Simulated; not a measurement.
# Pt5Se10 sheet: levels of theory

Aim: for Pt5Se10 sheet, compare levels of theory; the runs are relaxing cell and atoms and single point.

Program: an electronic-structure code. Level of theory: DFT PBE+D3(BJ), scalar-relativistic, plane waves, PAW, and further levels as typed in the inputs. These are calculated values, not measurements.

1 further run of the same task is left out (it didn't finish).

**1. The system as given**

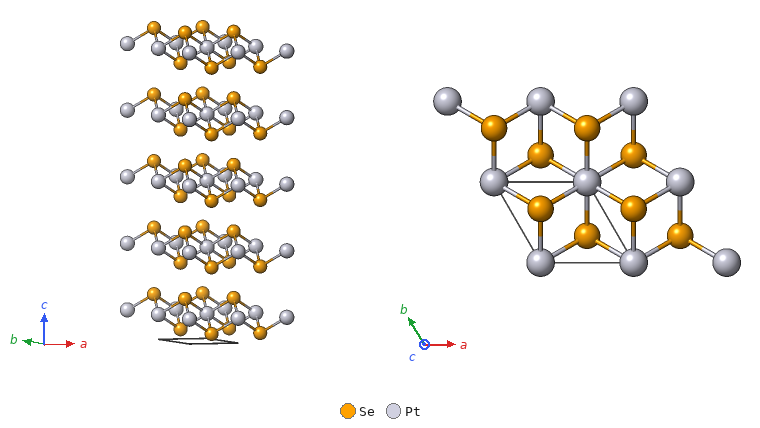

The starting structure, seen from the side (left, normal up) and from above (right) (selenium orange, platinum light grey). 2×2×1 cells are drawn. Atoms on the faces are drawn again on the opposite ones.

As a file:

```
Se Pt
1.0
     3.72700    0.00000    0.00000
    -1.86350    3.22768    0.00000
     0.00000    0.00000   40.86000
Se Pt
10 5
Cartesian
  1.8635 1.0759 9.0000
  0.0000 2.1518 11.5800
  1.8635 1.0759 14.0700
  0.0000 2.1518 16.6500
  1.8635 1.0759 19.1400
  0.0000 2.1518 21.7200
  1.8635 1.0759 24.2100
  0.0000 2.1518 26.7900
  1.8635 1.0759 29.2800
  0.0000 2.1518 31.8600
  0.0000 0.0000 10.2900
  0.0000 0.0000 15.3600
  0.0000 0.0000 20.4300
  0.0000 0.0000 25.5000
  0.0000 0.0000 30.5700
```

**2. Relaxing cell and atoms: Pt5Se10 sheet, no spin**

Input file input.yaml:

```yaml
crystal:
  lattice:
    - [3.727, 0.0, 0.0]
    - [-1.8635, 3.2276766799, 0.0]
    - [0.0, 0.0, 40.86]
  atoms:
    - { symbol: Se, position: [0.6666666667, 0.3333333333, 0.2202643172] }
    - { symbol: Pt, position: [0.0, 0.0, 0.251835536] }
    - { symbol: Se, position: [0.3333333333, 0.6666666667, 0.2834067548] }
    - { symbol: Se, position: [0.6666666667, 0.3333333333, 0.3443465492] }
    - { symbol: Pt, position: [0.0, 0.0, 0.375917768] }
    - { symbol: Se, position: [0.3333333333, 0.6666666667, 0.4074889868] }
    - { symbol: Se, position: [0.6666666667, 0.3333333333, 0.4684287812] }
    - { symbol: Pt, position: [0.0, 0.0, 0.5] }
    - { symbol: Se, position: [0.3333333333, 0.6666666667, 0.5315712188] }
    - { symbol: Se, position: [0.6666666667, 0.3333333333, 0.5925110132] }
    - { symbol: Pt, position: [0.0, 0.0, 0.624082232] }
    - { symbol: Se, position: [0.3333333333, 0.6666666667, 0.6556534508] }
    - { symbol: Se, position: [0.6666666667, 0.3333333333, 0.7165932452] }
    - { symbol: Pt, position: [0.0, 0.0, 0.748164464] }
    - { symbol: Se, position: [0.3333333333, 0.6666666667, 0.7797356828] }
  periodic: [true, true, false]
scf:
  occupations: { method: gaussian, width: 0.02 }
  n_extra_bands: 6
output:
  forces: true
  stress: true
  write_density: true
  write_potential: true
  elf: true
  volumetric_format: npy
kpoints:
  mp_grid: { grid: [12, 12, 1] }
hamiltonian:
  xc: pbe
  dispersion: d3bj
relax:
  f_tol: 0.01
  max_steps: 100
  cell: { stress_2d_tol: 0.03 }
```

Started as:

```console
> dft run input.yaml --threads 8 --pin off --max-ram 24576MiB --backend cpu --events-out ev --progress --plain --runs-dir out
```

Output:

```text
Warning: crystal.periodic: the lattice vector that does not repeat stood 0.000° off the slab's normal, 40.860 Å along it as the deck builds it. The run solves the slab on a vector along the normal, 69.520 Å long, with every atom where it was (on the deck's vector they left 18.00 Å outside them, and the widest stretch free of ions among them is 2.49 Å). A fractional position that the run reports is one of the run's cell, which starts as this one, and not of the deck's: it goes into a deck with that cell's vectors. The slab on that cell runs as it stands in a deck that lists each atom with its symbol and moment, types crystal.periodic and leaves out crystal.checkpoint, crystal.saddle_side, crystal.structure_sha256, crystal.space_group, crystal.setting, crystal.reduce_to_primitive, crystal.supercell, crystal.defects and each atom's wyckoff. Where those keys changed the vectors of the plane, lay the indices of each lattice_plane and lattice_line anew on these rows. Along the normal they count this vector already. An outside_sphere can name other atoms there (type this run's as sites). In the order of the run's atom list the slab is: crystal.lattice: [[3.727, 0.0, 0.0], [-1.8635, 3.2276766799, 0.0], [0.0, -0.0, 69.51999999683201]]; position: [0.6666666667, 0.3333333333, 0.12945914846378198]; position: [0.0, 0.0, 0.14801495974437442]; position: [0.3333333333, 0.6666666667, 0.1665707710249668]; position: [0.6666666667, 0.3333333333, 0.202387802085057]; position: [0.0, 0.0, 0.22094361336564938]; position: [0.3333333333, 0.6666666667, 0.2394994246462418]; position: [0.6666666667, 0.3333333333, 0.27531645570633195]; position: [0.0, 0.0, 0.29387226698692437]; position: [0.3333333333, 0.6666666667, 0.3124280782675168]; position: [0.6666666667, 0.3333333333, 0.34824510932760694]; position: [0.0, 0.0, 0.36680092060819935]; position: [0.3333333333, 0.6666666667, 0.38535673188879177]; position: [0.6666666667, 0.3333333333, 0.4211737629488819]; position: [0.0, 0.0, 0.43972957422947434]; position: [0.3333333333, 0.6666666667, 0.45828538551006676];
Warning: RAYON_NUM_THREADS=8 ignored (pool sized by the plan → 8); use --threads N
crystal.periodic: the lattice vector that does not repeat stood 0.000° off the slab's normal, 40.860 Å along it as the deck builds it. The run solves the slab on a vector along the normal, 69.520 Å long, with every atom where it was (on the deck's vector they left 18.00 Å outside them, and the widest stretch free of ions among them is 2.49 Å). A fractional position that the run reports is one of the run's cell, which starts as this one, and not of the deck's: it goes into a deck with that cell's vectors. The slab on that cell runs as it stands in a deck that lists each atom with its symbol and moment, types crystal.periodic and leaves out crystal.checkpoint, crystal.saddle_side, crystal.structure_sha256, crystal.space_group, crystal.setting, crystal.reduce_to_primitive, crystal.supercell, crystal.defects and each atom's wyckoff. Where those keys changed the vectors of the plane, lay the indices of each lattice_plane and lattice_line anew on these rows. Along the normal they count this vector already. An outside_sphere can name other atoms there (type this run's as sites). In the order of the run's atom list the slab is: crystal.lattice: [[3.727, 0.0, 0.0], [-1.8635, 3.2276766799, 0.0], [0.0, -0.0, 69.51999999683201]]; position: [0.6666666667, 0.3333333333, 0.12945914846378198]; position: [0.0, 0.0, 0.14801495974437442]; position: [0.3333333333, 0.6666666667, 0.1665707710249668]; position: [0.6666666667, 0.3333333333, 0.202387802085057]; position: [0.0, 0.0, 0.22094361336564938]; position: [0.3333333333, 0.6666666667, 0.2394994246462418]; position: [0.6666666667, 0.3333333333, 0.27531645570633195]; position: [0.0, 0.0, 0.29387226698692437]; position: [0.3333333333, 0.6666666667, 0.3124280782675168]; position: [0.6666666667, 0.3333333333, 0.34824510932760694]; position: [0.0, 0.0, 0.36680092060819935]; position: [0.3333333333, 0.6666666667, 0.38535673188879177]; position: [0.6666666667, 0.3333333333, 0.4211737629488819]; position: [0.0, 0.0, 0.43972957422947434]; position: [0.3333333333, 0.6666666667, 0.45828538551006676];
scf.n_extra_bands = 6 over 125 filled bands (N_el = 250.0): the run solves 131 bands
Engine: dft, x86_64-unknown-linux-gnu
Pseudopotentials: kind: paw
Pseudopotential: Se, paw, valence charge 16, recommended cutoff 420 eV (normal), Se.paw
Pseudopotential: Pt, paw, valence charge 18, recommended cutoff 420 eV (normal), Pt.paw
Functional definition: PBE
  parameter kappa = 0.804
  parameter beta = 0.06672455060314922
  exchange = pbe_x(kappa = kappa, mu = beta*pi^2/3)
  correlation = pbe_c(beta = beta)
Crystal: 15 atoms, lattice volume = 836.294 Å³
Basis set: ecut = 420 eV, 16457 PW (Γ), exchange–correlation on 50×50×960 points (8 copies of the dense FFT grid, shifted against one another)
Bands: 131, of which v1, the nominal top of the filled ones, is band 125 counted from 1 (124 counted from 0)
Symmetry: 12 space group operations
Space group: P-3m1 (ITA 164), of the structure as read, at distance tolerance 9.4e-5 Å
k-points: 19 of 144
Non-local potential: Se, projectors of the file, l = 0: 2, l = 1: 2, l = 2: 3, l = 3: 1
Non-local potential: Pt, projectors of the file, l = 0: 3, l = 1: 2, l = 2: 2, l = 3: 1
PAW form: soft (Blöchl's): semilocal exchange-correlation on the pseudo side does not see the compensation charge
PAW one-centre angular grid: Se, 590 points (default); XC on 64 Gauss nodes
PAW one-centre angular grid: Pt, 590 points (default); XC on 64 Gauss nodes
Initial density: superposition of atomic densities (neutral atoms: chi_scale 0, normalization atom), corrected by the library's trained network
Initial wavefunctions: pseudopotential atomic-orbital guess
Functional: x = pbe(κ = 0.804, μ = 0.2195149727645171), c = pbe(β = 0.06672455060314922)
SCF iter   1: F=—  HF=-117318.040144 eV  |F-HF|=—  |Δ(HF+E_count)|=         —  Δρ=2.08e-3  dr2=3.67e-2  ethr=1.77e-3  ⟨swp⟩=10.6  Hψ=13634  notcnv=0
preconditioner: auto → LDOS  [insulator: Δε(μ)=0.028 eV  Ē_g=6.719 eV  σ=0.020 eV  W_gap=0.68  n_scr=198 (ndim 8)  ℏωp=13.5 eV  f_vac=0.628  D(μ)=4.77/eV (n_scr^D=22)  ε∞_Penn≈5.0  β→1.0]
SCF iter   2: F=—  HF=-117318.016180 eV  |F-HF|=—  |Δ(HF+E_count)|=   2.40e-2  Δρ=1.15e-3  dr2=2.94e-2  ethr=1.47e-5  ⟨swp⟩=3.9  Hψ=7577  notcnv=0  defer=26
SCF iter   3: F=—  HF=-117318.012811 eV  |F-HF|=—  |Δ(HF+E_count)|=   3.37e-3  Δρ=3.08e-4  dr2=4.54e-3  ethr=1.17e-5  ⟨swp⟩=3.0  Hψ=4218  notcnv=0  defer=26
SCF iter   4: F=—  HF=-117318.012485 eV  |F-HF|=—  |Δ(HF+E_count)|=   3.26e-4  Δρ=1.04e-4  dr2=6.72e-4  ethr=1.81e-6  ⟨swp⟩=3.0  Hψ=4171  notcnv=0  defer=26
SCF iter   5: F=—  HF=-117318.012490 eV  |F-HF|=—  |Δ(HF+E_count)|=   4.54e-6  Δρ=4.25e-5  dr2=1.50e-4  ethr=2.69e-7  ⟨swp⟩=3.1  Hψ=3721  notcnv=0  defer=26
SCF iter   6: F=—  HF=-117318.012493 eV  |F-HF|=—  |Δ(HF+E_count)|=   2.98e-6  Δρ=1.86e-5  dr2=5.18e-5  ethr=5.99e-8  ⟨swp⟩=2.4  Hψ=3429  notcnv=0  defer=26
SCF iter   7: F=—  HF=-117318.012627 eV  |F-HF|=—  |Δ(HF+E_count)|=   1.34e-4  Δρ=8.30e-6  dr2=4.98e-6  ethr=2.07e-8  ⟨swp⟩=2.5  Hψ=3263  notcnv=0  defer=26
SCF iter   8: F=—  HF=-117318.012628 eV  |F-HF|=—  |Δ(HF+E_count)|=   6.89e-7  Δρ=3.30e-6  dr2=3.36e-7  ethr=1.99e-9  ⟨swp⟩=2.9  Hψ=3782  notcnv=0  defer=26
SCF iter   9: F=-117318.012628 eV  HF=-117318.012628 eV  |F-HF|=1.21e-7  |Δ(HF+E_count)|=   1.57e-7  Δρ=1.37e-6  dr2=8.42e-8  ethr=4.00e-11  ⟨swp⟩=14.0  Hψ=23867  notcnv=0
SCF 1 converged in 9 iterations: F = -117318.012628 eV  dr2 = 8.42e-8
relax step   1: F+E_penalty+E_count = -117318.01262812 eV  Δ(F+E_penalty+E_count) = +0.000e0 eV  max|allowed force component| = 3.595e-1 eV/Å  Δτ_max = 0.0000 Å  P = +5.033 N/m  Ω = 836.294 Å³  fix = [c, alpha, beta]  reactions: c +0.000 N/m  (9 SCF iters, dr2 threshold 1.00e-7 eV, accepted)
[... 18 lines left out ...]
relax step   2: F+E_penalty+E_count = -117318.04835129 eV  Δ(F+E_penalty+E_count) = -3.572e-2 eV  max|allowed force component| = 2.839e-1 eV/Å  Δτ_max = 0.1941 Å  P = -1.846 N/m  Ω = 841.852 Å³  energy of the carried Pulay correction = -4.129e-4 eV  fix = [c, alpha, beta]  reactions: c -0.000 N/m  (11 SCF iters, dr2 threshold 1.50e-6 eV, accepted)
[... 30 lines left out ...]
relax step   4: F+E_penalty+E_count = -117318.09110886 eV  Δ(F+E_penalty+E_count) = -6.101e-3 eV  max|allowed force component| = 1.195e-2 eV/Å  Δτ_max = 0.0741 Å  P = +0.102 N/m  Ω = 847.274 Å³  energy of the carried Pulay correction = -8.131e-4 eV  fix = [c, alpha, beta]  reactions: c +0.000 N/m  (11 SCF iters, dr2 threshold 2.59e-7 eV, accepted)
[... 33 lines left out ...]
relax step   6: F+E_penalty+E_count = -117318.09364633 eV  Δ(F+E_penalty+E_count) = -6.711e-5 eV  max|allowed force component| = 3.217e-3 eV/Å  Δτ_max = 0.0116 Å  P = +0.000 N/m  Ω = 849.757 Å³  energy of the carried Pulay correction = -9.955e-4 eV  fix = [c, alpha, beta]  reactions: c +0.000 N/m  (10 SCF iters, dr2 threshold 2.41e-9 eV, accepted)
[... 15 lines left out ...]
relax step   7: F+E_penalty+E_count = -117318.09462831 eV  Δ(F+E_penalty+E_count) = -9.820e-4 eV  max|allowed force component| = 3.149e-3 eV/Å  Δτ_max = 0.0000 Å  P = -0.005 N/m  Ω = 849.757 Å³  fix = [c, alpha, beta]  reactions: c -0.000 N/m  stress off target by 5.02e-3 N/m on what of the cell is left free  SCF on the basis re-selected at this cell (its energy is not comparable with the rows above)  (10 SCF iters)
[... 1 line left out ...]
WARN: The output density's exchange-correlation potential varies sharply where the density is thin. Do not read a vacuum level from v_tot or v_xc, or from such a field of the output density. On a cell that repeats whose density bears no net charge and no dipole along the vacuum's axis use v_es (v_loc + v_h of the components); under efield.dipole_correction with no amplitude use v_es + v_field, which holds any external_charges[].barrier, or the levels of the report's work_function block, which leave it out; under a non-zero efield.amplitude the vacuum is tilted and has no level; on a cell that repeats and bears such a dipole with no correction it is tilted too, and efield.dipole_correction with no amplitude gives each side of its ramp a level where efield: is served; in a cell that repeats whose density bears a net charge (total_charge, or a fill off its count) it is curved and has none; of a slab under crystal.periodic whose density bears no net charge use v_es, which has a level on each side, short of where the two are joined; of another it falls or rises all the way out and has none; of a slab beside external_charges read slab_vacuum_level instead, which it has where they leave it neutral. The grid or the basis barely resolves most such structure, and the values can differ between equally converged runs; as a rule a tighter scf.convergence.dr2_threshold does not remove it. Where the density itself ripples (under the LDA too) a higher basis.ecutwfc lessens it. The files hold the spikes' plane waves up to the density's cutoff. Files: v_tot_of_output_density and the like, and their columns of v_z.tsv (output.write_potential); v_xc_of_output_density and the like, and their columns of v_comp_z.tsv (output.write_potential_components). Measured: with its Gaussian average of σ = 0.25 Å subtracted twice, the exchange-correlation potential is over 0.1 eV at 2 of the grid points where the equally averaged density (valence and model cores) is under 1e-3 e/Å³, and 0.123 eV at the most among them, at an averaged density of 2.5e-10 e/Å³. See output.write_potential in the manual, Limitations
SCF converged after 10 iterations
Free energy (F): -117318.094628 eV
Harris-Foulkes:  -117318.094628 eV  (|F-HF|=2.79e-9)
Internal energy: -117318.092931 eV  (E = F + TS)
E sigma→0 (E₀):  -117318.093780 eV
Entropy (-TS):   -0.001697 eV (-0.113 meV/atom)
Fermi energy:    -4.693158 eV
--- Per-component energies (eV) ---
  E_band       = -9282.709757
  E_kinetic    = 4371.591405
  E_local      = -4350334.463335  (includes V_loc(G=0)·N_el)
  E_nonlocal   = -4951.087042
  E_hartree    = 2171699.006935
  E_xc         = -2352.591456
  E_vxc        = -2498.527306  (∫ρ·V_xc dr)
  E_paw        = -66390.381078  (= ΣΔE_a)
  E_vpaw       = 731.767719  (= ΣTr[D̂ρ^β])
  E_aug_tail   = -0.005027  (compensation charges beyond the density's cutoff)
  E_ewald      = 2130646.536835
  E_disp       = -6.700168  (pairwise vdW)
  E_smearing   = -0.001697  (= −TS)
  E_closure    = -0.000000  (closes the sum)
  Σ components = -117318.094628   (vs F -117318.094628, Δ=0.00e0)
--- Forces (eV/Å), atoms counted from 1 ---
  atom   1  Se     0.00000000     0.00000000    -0.00028354
  atom   2  Pt     0.00000000    -0.00000000    -0.00176749
  atom   3  Se     0.00000000    -0.00000000    -0.00033866
  atom   4  Se     0.00000000     0.00000000     0.00083977
  atom   5  Pt     0.00000000    -0.00000000     0.00168322
  atom   6  Se     0.00000000    -0.00000000     0.00260752
  atom   7  Se     0.00000000     0.00000000    -0.00314892
  atom   8  Pt     0.00000000     0.00000000     0.00000000
  atom   9  Se     0.00000000    -0.00000000     0.00314892
  atom  10  Se     0.00000000     0.00000000    -0.00260752
  atom  11  Pt     0.00000000     0.00000000    -0.00168322
  atom  12  Se     0.00000000    -0.00000000    -0.00083977
  atom  13  Se     0.00000000     0.00000000     0.00033866
  atom  14  Pt    -0.00000000     0.00000000     0.00176749
  atom  15  Se    -0.00000000    -0.00000000     0.00028354
  max |Σ_I F_I| component: 6.94e-18 eV/Å
--- 2D stress c σ (N/m, compression-positive) ---
       -0.005023      -0.000000       0.000000
       -0.000000      -0.005023       0.000000
        0.000000       0.000000      -0.000000
  P = ½ c Tr σ = -0.0050 N/m
--- Band table (eV; the first three rows and the last of 19) ---
[... 4 lines left out ...]
  the weakly bound empty levels are not read free of the cell's end (no_gap_told)
--- Relaxed structure (6 steps of the walk, 6 accepted, 1 SCFs on fresh bases) ---
  F+E_penalty+E_count = -117318.09462831 eV   max|allowed force component| = 3.149e-3 eV/Å   (the final SCF, on the basis selected at the relaxed cell)
  cell:  # Å, volume = 849.7569 Å³
    - [3.7568784624041265, 0.0, 9.7784719653187e-128]
    - [-1.8784392312020632, 3.2535521873725948, 3.3355744952078823e-127]
    - [1.823985433320265e-126, 8.237476482750799e-126, 69.51999999683201]
  atoms:
    - { symbol: Se, position: [0.6666666666666665, 0.33333333333333326, 0.1351013473303474] }
    - { symbol: Pt, position: [-4.349729359409948e-33, -7.885289246458136e-33, 0.1539377766580666] }
    - { symbol: Se, position: [0.33333333333333326, 0.6666666666666665, 0.17229913610146003] }
    - { symbol: Se, position: [0.6666666666666665, 0.33333333333333326, 0.20548612465503371] }
    - { symbol: Pt, position: [-1.6085659168063866e-33, -5.021166024135091e-33, 0.2240081298678865] }
    - { symbol: Se, position: [0.33333333333333326, 0.6666666666666665, 0.2425378681625754] }
    - { symbol: Se, position: [0.6666666666666665, 0.33333333333333326, 0.27533536855700436] }
    - { symbol: Pt, position: [1.6832160149276783e-34, 6.563615717823656e-35, 0.29387226698692437] }
    - { symbol: Se, position: [0.33333333333333326, 0.6666666666666665, 0.3124091654168444] }
    - { symbol: Se, position: [0.6666666666666665, 0.33333333333333326, 0.34520666581127335] }
    - { symbol: Pt, position: [3.705087643972572e-33, 5.003265253995572e-33, 0.36373640410596214] }
    - { symbol: Se, position: [0.33333333333333326, 0.6666666666666665, 0.382258409318815] }
    - { symbol: Se, position: [0.6666666666666665, 0.33333333333333326, 0.41544539787238866] }
    - { symbol: Pt, position: [2.8987057912728508e-33, 8.26518336830793e-33, 0.4338067573157822] }
    - { symbol: Se, position: [0.33333333333333326, 0.6666666666666665, 0.45264318664350134] }
```

Run time: 3.4 min. Hardware: 8 threads of AMD EPYC 7R43 (Zen 3), shared host; peak memory 5.2 GiB.

Relaxation path:

```csv
step,E - E(step 1) (eV/cell),largest force component (eV/Å),pressure (GPa),volume (Å³)
1,0.0000,0.3595,n/a,836.29
2,-0.0357,0.2839,n/a,841.85
3,-0.0724,0.0644,n/a,846.56
4,-0.0785,0.0119,n/a,847.27
5,-0.0810,0.0087,n/a,849.75
6,-0.0810,0.0032,n/a,849.76
7,-0.0820,0.0031,n/a,849.76
```

Step 1 is the start. Step 7 repeats the geometry before it on a plane-wave basis chosen anew for that cell, so its energy need not be comparable with the rows above.

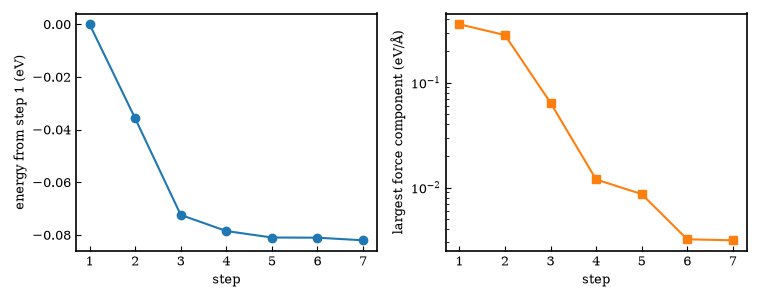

Energy and largest force along the relaxation.

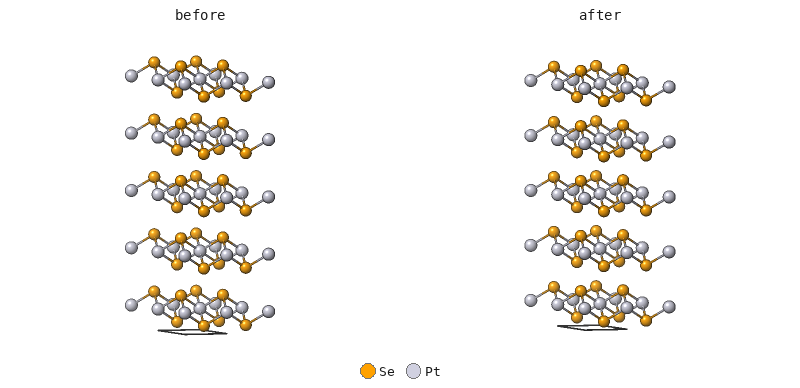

Before and after, at one scale.

|  | before | after | change |
| --- | --- | --- | --- |
| a (Å) | 3.727 | 3.757 | +0.8 % |
| b (Å) | 3.727 | 3.757 | +0.8 % |
| shortest distance (Å) | 2.509 | 2.517 | +0.3 % |
| space group (0.01 Å) | P-3m1 | P-3m1 | same |

Forces and stress were held to the start's 12 operations: a distortion of lower symmetry was not tested.

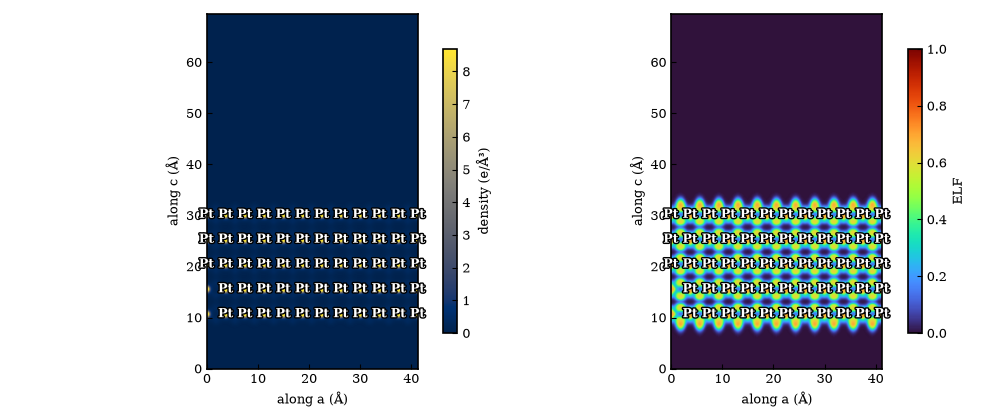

Density (left) and ELF (right) in a lattice plane of the grid's cell (edges 3.76 and 69.52 Å, at 0.000 of the third edge), which holds Pt. Only atoms in the plane are labelled; the density scale stops at 8.69 e/Å³. Both are smooth fields of the valence electrons: close to the nuclei they are not physical.

The highest ELF values outside the cores: 0.89 beside Se, off the lines to its neighbours, 0.9 Å from Se; 0.80 on the Se–Pt line, 0.8 Å from Se.

(Continued in part 2 of 2.)
